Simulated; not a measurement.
# Sn: a surface, (110), 2 layers

What do the surfaces of Sn (110), 2 layers cost, and how tightly do they hold an electron? Methods of the runs shown: LAPW. Companion runs by PAW are cited. Its runs: bulk in the slab's orientation (LAPW); the reference run (LAPW); atoms relaxed (LAPW); no images along the normal (LAPW); no relativity (LAPW).

Method: DFT PBEsol, with the methods named in each step.

1 further run of the same task is left out (set aside as unsound or not needed).

## (1) Starting point

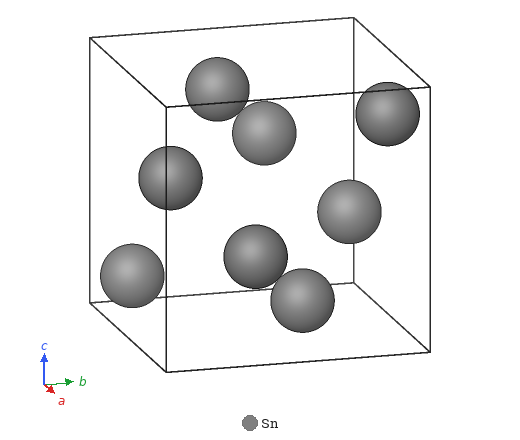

The starting structure, seen slightly off an axis (tin grey). Atoms on the faces are drawn again on the opposite ones. The cell drawn here is the conventional one.

Coordinates:

```
Sn
1.0
    -3.26902    3.26902    0.00000
     0.00000    0.00000    6.53805
     3.26902    3.26902    0.00000
Sn
4
Cartesian
  -0.8173 2.4518 2.4518
  2.4518 2.4518 5.7208
  0.8173 0.8173 0.8173
  0.8173 4.0863 4.0863
```

Atoms are numbered in the order of the input: Sn1, Sn2, Sn3, Sn4.

## (2) Bulk in the slab's orientation, LAPW

input.yaml

```yaml
crystal:
  lattice:
    - [-3.2690239869, 3.2690239869, 0.0]
    - [0.0, 0.0, 6.5380479738]
    - [3.2690239869, 3.2690239869, 0.0]
  atoms:
    - { symbol: Sn, position: [0.5, 0.375, 0.25] }
    - { symbol: Sn, position: [0.0, 0.875, 0.75] }
    - { symbol: Sn, position: [0.0, 0.125, 0.25] }
    - { symbol: Sn, position: [0.5, 0.625, 0.75] }
kpoints:
  mp_grid: { grid: [6, 4, 6] }
scf:
  occupations: { method: fermi_dirac, width: 0.02 }
hamiltonian:
  xc: pbesol
  pseudopotentials: { kind: all_electron, lapw: { basis_error: 0.001 } }
output:
  forces: true
  stress: true
  eigenvalues: true
```

Started as:

```
$ dft run input.yaml --threads 1 --pin off --max-ram 3584MiB --backend cpu --events-out ev --progress --plain --runs-dir out
```

The program printed, shortened:

```text
LAPW: plane waves up to 8.099 Å⁻¹, error target 1.0e-3 eV per atom; small_component_spin mean_spin; Sn in spheres of 1.416 Å, 22 of its electrons in bands, Dirac shells []
[...]
Pseudopotentials: kind: all_electron
Pseudopotential: Sn, LAPW, valence charge 22, Koelling and Harmon's equation, gaussian nucleus
Functional definition: PBEsol
[...]
Crystal: 4 atoms, lattice volume = 139.738 Å³
Basis set: ecut = 249.93958704002242 eV, 1245 PW (Γ), exchange–correlation at level 2
Bands: 53, of which v1, the nominal top of the filled ones, is band 44 counted from 1 (43 counted from 0)
Symmetry: 32 space group operations
Space group: Fd-3m (ITA 227), of the structure as read, at distance tolerance 5.2e-5 Å
k-points: 30 of 144
[...]
SCF iter   1: F=—  HF=-672060.131389 eV  |F-HF|=—  |Δ(HF+E_count)|=         —  Δρ=1.76e-2  dr2=5.40e-1  ethr=6.08e-4  ⟨swp⟩=3.0  Hψ=10204  notcnv=0
[...]
the basis was enlarged: its passes take 166.8 KiB over the memory plan, 1 of 1 planned eigensolver slots
[...]
SCF iter   7: F=-672059.987083 eV  HF=-672059.987083 eV  |F-HF|=1.86e-9  |Δ(HF+E_count)|=   6.80e-7  Δρ=5.03e-7  dr2=2.61e-10  ethr=5.02e-11  ⟨swp⟩=3.0  Hψ=5149  notcnv=0
[...]
SCF converged after 7 iterations
Free energy (F): -672059.987083 eV
[...]
E sigma→0 (E₀):  -672059.986560 eV
Entropy (-TS):   -0.001045 eV (-0.261 meV/atom)
Fermi energy:    9.636912 eV
[...]
--- Forces (eV/Å), atoms counted from 1 ---
  atom   1  Sn    -0.00000000    -0.00000000    -0.00000000
  atom   2  Sn     0.00000000    -0.00000000     0.00000000
  atom   3  Sn    -0.00000000    -0.00000000     0.00000000
  atom   4  Sn    -0.00000000    -0.00000000    -0.00000000
[...]
--- Stress (GPa, compression-positive) ---
        0.206465       0.000000      -0.000000
        0.000000       0.206465      -0.000000
       -0.000000      -0.000000       0.009282
  P = ⅓ Tr σ = 0.1407 GPa (1.407 kbar)
--- Band table (eV; the first three rows and the last of 30) ---
[...]
```

It took 28 s on 1 thread of Intel Xeon Platinum 8488C (Sapphire Rapids), shared host; peak memory 0.55 GiB.

Read from it: pressure 0.14 GPa; no gap.

## (3) The slab as cut

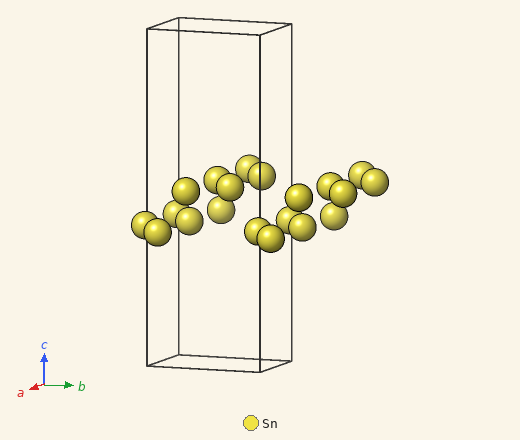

The slab (tin yellow); 2×2×1 cells are drawn, with vacuum above and below.

## (4) Slab as cut, LAPW

input.yaml

```yaml
crystal:
  lattice:
    - [4.623098058, 0.0, 0.0]
    - [0.0, 6.5380479738, 0.0]
    - [0.0, 0.0, 18.3115]
  atoms:
    - { symbol: Sn, position: [0.0, 0.375, 0.4368825867] }
    - { symbol: Sn, position: [0.5, 0.125, 0.4368825867] }
    - { symbol: Sn, position: [0.5, 0.875, 0.5631174133] }
    - { symbol: Sn, position: [0.0, 0.625, 0.5631174133] }
kpoints:
  mp_grid: { grid: [6, 4, 1] }
scf:
  occupations: { method: fermi_dirac, width: 0.02 }
hamiltonian:
  xc: pbesol
  pseudopotentials: { kind: all_electron, lapw: { basis_error: 0.001 } }
output:
  forces: true
  stress: true
  eigenvalues: true
  populations: true
  dos: { projected: true, de: 0.2, e_range: [-14, 8] }
efield:
  axis: 3
  amplitude: 0
  dipole_correction: true
```

Started as:

```
$ dft run input.yaml --threads 1 --pin off --max-ram 3584MiB --backend cpu --events-out ev --progress --plain --runs-dir out
```

The program printed:

```text
Sn: projections on atomic orbitals take those of the free atom 1s2 2s2 2p6 3s2 3p6 3d10 4s2 4p6 4d10 5s2 5p2, of charge +0.00 (hamiltonian.pseudopotentials.projection_atoms)
LAPW: plane waves up to 8.099 Å⁻¹, error target 1.0e-3 eV per atom; small_component_spin mean_spin; Sn in spheres of 1.416 Å, 22 of its electrons in bands, Dirac shells []
Engine: dft
Pseudopotentials: kind: all_electron
Pseudopotential: Sn, LAPW, valence charge 22, Koelling and Harmon's equation, gaussian nucleus
Functional definition: PBEsol
  exchange = pbesol_x
  correlation = pbesol_c
Crystal: 4 atoms, lattice volume = 553.484 Å³
Basis set: ecut = 249.93958734484468 eV, 4969 PW (Γ), exchange–correlation at level 2
Bands: 53, of which v1, the nominal top of the filled ones, is band 44 counted from 1 (43 counted from 0)
Symmetry: 4 space group operations
k-points: 12 of 24
Non-local potential: Sn, projectors of the file, none
Initial density: superposition of atomic densities (neutral atoms: chi_scale 0, normalization atom)
Initial wavefunctions: plane waves of lowest kinetic energy (no species holds an atomic orbital)
Functional: x = pbesol(κ = 0.804, μ = 0.12345679012345678), c = pbesol(β = 0.046)
iter 1 solved again at ethr=8.85e-4 eV; its pass at ethr=1.00e-1 eV (dr2=7.79e-1 eV) is discarded
SCF iter   1: F=—  HF=-672057.675598 eV  |F-HF|=—  |Δ(HF+E_count)|=         —  Δρ=8.08e-3  dr2=7.87e-1  ethr=8.85e-4  p=0.000 e·Å  D=5.74e-15 V/Å  ΔV_dip=-0.00 eV  dr2_dipole=8.54e-13  V_vac-E_F(+/−)=5.14/5.14 eV  ⟨swp⟩=3.7  Hψ=4151  notcnv=0
efield: sawtooth ramp at fractional position 0.9500 (placed from the atoms, in the widest stretch of the axis that holds none; the zero of the levels goes with the place), width 0.1000; the density the first Hamiltonian is built on has a dipole p = 0.000 e·Å; the dipole correction subtracts the counter field D = 3.04e-14 V/Å, which shifts the + side's vacuum level by -0.00 eV against the − side's; the planar-averaged density in the ramp window peaks in size at 1.6e-6 e/Å³
preconditioner: auto → LDOS  [insulator: Δε(μ)=0.110 eV  Ē_g=7.395 eV  σ=0.020 eV  W_gap=0.87  n_scr=84 (ndim 8)  ℏωp=6.3 eV  f_vac=0.678  D(μ)=1.33/eV (n_scr^D=2)  ε∞_Penn≈1.7  β→1.0]
SCF iter   2: F=—  HF=-672057.465836 eV  |F-HF|=—  |Δ(HF+E_count)|=   2.10e-1  Δρ=3.15e-3  dr2=8.95e-2  ethr=8.85e-4  p=-0.000 e·Å  D=-2.27e-8 V/Å  ΔV_dip=0.00 eV  dr2_dipole=8.36e-18  V_vac-E_F(+/−)=4.30/4.30 eV  ⟨swp⟩=3.8  Hψ=2119  notcnv=0
SCF iter   3: F=—  HF=-672057.447021 eV  |F-HF|=—  |Δ(HF+E_count)|=   1.88e-2  Δρ=1.09e-3  dr2=2.79e-2  ethr=1.02e-4  p=-0.000 e·Å  D=-1.54e-8 V/Å  ΔV_dip=0.00 eV  dr2_dipole=2.62e-12  V_vac-E_F(+/−)=4.33/4.33 eV  ⟨swp⟩=3.6  Hψ=2101  notcnv=0
iter 4 solved again at ethr=1.56e-6 eV; its pass at ethr=3.18e-5 eV (dr2=1.37e-3 eV) is discarded
SCF iter   4: F=—  HF=-672057.433465 eV  |F-HF|=—  |Δ(HF+E_count)|=         —  Δρ=2.22e-4  dr2=1.39e-3  ethr=1.56e-6  p=0.000 e·Å  D=2.05e-8 V/Å  ΔV_dip=-0.00 eV  dr2_dipole=4.91e-14  V_vac-E_F(+/−)=4.28/4.28 eV  ⟨swp⟩=2.0  Hψ=3258  notcnv=0
the basis was enlarged: its passes take 412.2 KiB over the memory plan, 1 of 1 planned eigensolver slots
SCF iter   5: F=—  HF=-672057.433059 eV  |F-HF|=—  |Δ(HF+E_count)|=   4.06e-4  Δρ=9.44e-5  dr2=2.01e-4  ethr=1.56e-6  p=0.000 e·Å  D=3.56e-9 V/Å  ΔV_dip=-0.00 eV  dr2_dipole=1.42e-13  V_vac-E_F(+/−)=4.25/4.25 eV  ⟨swp⟩=3.0  Hψ=1886  notcnv=0
SCF iter   6: F=—  HF=-672057.432992 eV  |F-HF|=—  |Δ(HF+E_count)|=   6.74e-5  Δρ=2.21e-5  dr2=4.34e-6  ethr=2.28e-7  p=0.000 e·Å  D=1.03e-8 V/Å  ΔV_dip=-0.00 eV  dr2_dipole=8.81e-16  V_vac-E_F(+/−)=4.24/4.24 eV  ⟨swp⟩=3.0  Hψ=1846  notcnv=0
SCF iter   7: F=—  HF=-672057.432999 eV  |F-HF|=—  |Δ(HF+E_count)|=   6.61e-6  Δρ=5.00e-6  dr2=1.92e-7  ethr=4.93e-9  p=0.000 e·Å  D=6.48e-9 V/Å  ΔV_dip=-0.00 eV  dr2_dipole=9.18e-15  V_vac-E_F(+/−)=4.24/4.24 eV  ⟨swp⟩=3.0  Hψ=1885  notcnv=0
SCF iter   8: F=-672057.432999 eV  HF=-672057.432999 eV  |F-HF|=5.47e-9  |Δ(HF+E_count)|=   5.95e-7  Δρ=8.30e-7  dr2=5.87e-9  ethr=2.18e-10  p=-0.000 e·Å  D=-4.36e-9 V/Å  ΔV_dip=0.00 eV  dr2_dipole=1.47e-14  V_vac-E_F(+/−)=4.23/4.23 eV  ⟨swp⟩=3.2  Hψ=1909  notcnv=0
SCF 1 converged in 8 iterations: F = -672057.432999 eV  dr2 = 5.87e-9
SCF converged after 8 iterations
Free energy (F): -672057.432999 eV
Harris-Foulkes:  -672057.432999 eV  (|F-HF|=5.47e-9)
Internal energy: -672057.431091 eV  (E = F + TS)
E sigma→0 (E₀):  -672057.432045 eV
Entropy (-TS):   -0.001909 eV (-0.477 meV/atom)
Fermi energy:    -0.782007 eV
Dipole field:    D = -0.000000 V/Å  (p = -0.000000 e·Å, saw-weighted, corrected)
Work function:   Φ+ = 4.2345 eV   Φ− = 4.2345 eV
Levels:          The Fermi level and band energies are counted from a zero that moves with the ramp; work functions are not
--- Per-component energies (eV) ---
  E_band       = -4047.009569
  E_kinetic    = 706761.934780
  E_xc         = -17684.318192
  E_efield     = 0.000000  (sawtooth field / dipole correction)
  E_electrostatic = -1361135.047678  (all electrons and nuclei)
  E_smearing   = -0.001909  (= −TS)
  E_closure    = 0.000000  (closes the sum)
  E_atoms      = -672043.191281  (free atoms, spherical and without spin; not in F)
  Σ components = -672057.432999   (vs F -672057.432999, Δ=0.00e0)
  Basis errors (estimates in eV, not in F): energy 5.0e-4 per atom: plane waves 4.8e-4 (2.9e-4 summed), levels above the bands 6.8e-104, relativity 1.2e-8, radial functions 2.4e-5, core shells 3.1e-8; eigenvalues (radial functions only) 2.6e-7; not estimated: angular momenta, meshes, grids; target (lapw.basis_error) 1.0e-3; muffin-tin radii Sn 1.416 Å
--- Forces (eV/Å), atoms counted from 1 ---
  atom   1  Sn     0.00000000     0.06544930     0.11098438
  atom   2  Sn     0.00000000    -0.06544930     0.11098438
  atom   3  Sn     0.00000000     0.06544939    -0.11098440
  atom   4  Sn     0.00000000    -0.06544939    -0.11098440
  max |Σ_I F_I| component: 4.95e-8 eV/Å
--- Stress (GPa, compression-positive) ---
        0.046760      -0.000000       0.000000
       -0.000000      -0.353836      -0.000000
        0.000000      -0.000000      -0.147753
  P = ⅓ Tr σ = -0.1516 GPa (-1.516 kbar)
--- Band table (eV; the first three rows and the last of 12) ---
  k-point 0: bands = ["-129.7822", "-129.7816", "-129.7809", "-129.7802", "-85.6570", "-85.6552", "-85.6546", "-85.6524", "-85.6083", "-85.6026", "-85.5997", "-85.5943", "-85.5884", "-85.5876", "-85.5739", "-85.5731", "-22.1695", "-22.1410", "-22.1261", "-22.0809", "-22.0747", "-22.0272", "-22.0271", "-22.0020", "-21.9829", "-21.9416", "-21.9012", "-21.8801", "-21.8724", "-21.8322", "-21.8196", "-21.8025", "-21.7920", "-21.7272", "-21.7269", "-21.6773", "-10.1618", "-8.5566", "-6.7469", "-3.5758", "-2.8269", "-2.2243", "-2.1191", "-0.9576", "0.2175", "0.6596", "1.1106", "1.1599", "2.1085", "2.6889", "3.1517", "3.3877", "3.9423"]
  k-point 1: bands = ["-129.7822", "-129.7817", "-129.7807", "-129.7803", "-85.6568", "-85.6558", "-85.6540", "-85.6527", "-85.6078", "-85.6042", "-85.5982", "-85.5948", "-85.5883", "-85.5877", "-85.5737", "-85.5732", "-22.1607", "-22.1373", "-22.1268", "-22.1054", "-22.0618", "-22.0382", "-22.0218", "-21.9900", "-21.9807", "-21.9684", "-21.8986", "-21.8587", "-21.8568", "-21.8559", "-21.8219", "-21.8018", "-21.7794", "-21.7337", "-21.7212", "-21.6854", "-10.0036", "-8.9406", "-6.3048", "-4.4072", "-2.0740", "-2.0498", "-1.7984", "-1.1912", "0.1312", "0.2015", "0.9228", "0.9312", "2.7427", "2.9205", "3.3707", "3.8289", "4.0147"]
  k-point 2: bands = ["-129.7820", "-129.7820", "-129.7805", "-129.7805", "-85.6564", "-85.6564", "-85.6532", "-85.6532", "-85.6063", "-85.6063", "-85.5962", "-85.5962", "-85.5880", "-85.5880", "-85.5734", "-85.5734", "-22.1369", "-22.1369", "-22.1306", "-22.1306", "-22.0513", "-22.0513", "-22.0026", "-22.0026", "-21.9797", "-21.9797", "-21.8848", "-21.8848", "-21.8322", "-21.8322", "-21.8276", "-21.8276", "-21.7521", "-21.7521", "-21.7044", "-21.7044", "-9.5573", "-9.5573", "-5.4336", "-5.4336", "-1.6718", "-1.6718", "-1.2956", "-1.2956", "-0.4964", "-0.4964", "1.0789", "1.0789", "3.4485", "3.4485", "3.5676", "3.5676", "3.9228"]
  k-point 11: bands = ["-129.7816", "-129.7816", "-129.7809", "-129.7809", "-85.6559", "-85.6559", "-85.6539", "-85.6539", "-85.6065", "-85.6065", "-85.5984", "-85.5984", "-85.5796", "-85.5796", "-85.5792", "-85.5792", "-22.1683", "-22.1683", "-22.1052", "-22.1052", "-22.0391", "-22.0391", "-21.9811", "-21.9811", "-21.9694", "-21.9694", "-21.8916", "-21.8916", "-21.8622", "-21.8622", "-21.8401", "-21.8401", "-21.7455", "-21.7455", "-21.6947", "-21.6947", "-8.4973", "-8.4973", "-6.9652", "-6.9652", "-2.4970", "-2.4970", "-2.2564", "-2.2564", "0.1190", "0.1190", "1.9880", "1.9880", "3.5484", "3.5484", "3.9861", "3.9861", "5.3119"]
--- Löwdin populations: 4 sites ---
  site symbol       q [e]
     0     Sn     49.9704
     1     Sn     49.9704
     2     Sn     49.9704
     3     Sn     49.9704
  spilling = 0.000593 (of n_electrons = 200.000000)
```

Run time: 96 s. Hardware: 1 thread of Intel Xeon Platinum 8488C (Sapphire Rapids), shared host; peak memory 1.7 GiB.

In short: gap on the k mesh 0.12 eV; largest force 0.129 eV/Å; work function 4.23 eV.

States per cell in windows of 1 eV (zero at the valence-band top; grid of 0.20 eV, so sharp peaks spill over the borders):

```
from  to  total  Sn 5p  Sn 5s
 -10  -9   0.36   0.04   0.32
  -9  -8   1.76   0.32   1.43
  -8  -7   1.86   0.41   1.43
  -7  -6   0.70   0.21   0.48
  -6  -5   1.82   0.60   1.20
  -5  -4   0.91   0.32   0.59
  -4  -3   0.54   0.17   0.36
  -3  -2   0.97   0.91   0.05
  -2  -1   3.35   3.17   0.13
  -1   0   3.71   3.41   0.26
   0   1   3.37   3.05   0.25
   1   2   0.76   0.64   0.09
   2   3   3.10   2.27   0.54
   3   4   3.34   2.43   0.33
   4   5   5.96   2.23   0.14
```

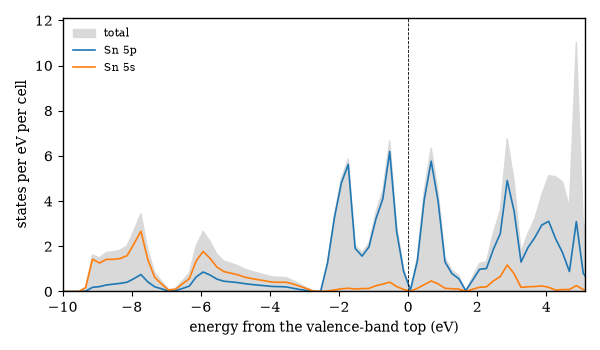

Density of states, total and projected.

(Part 1 of 2 ends here.)
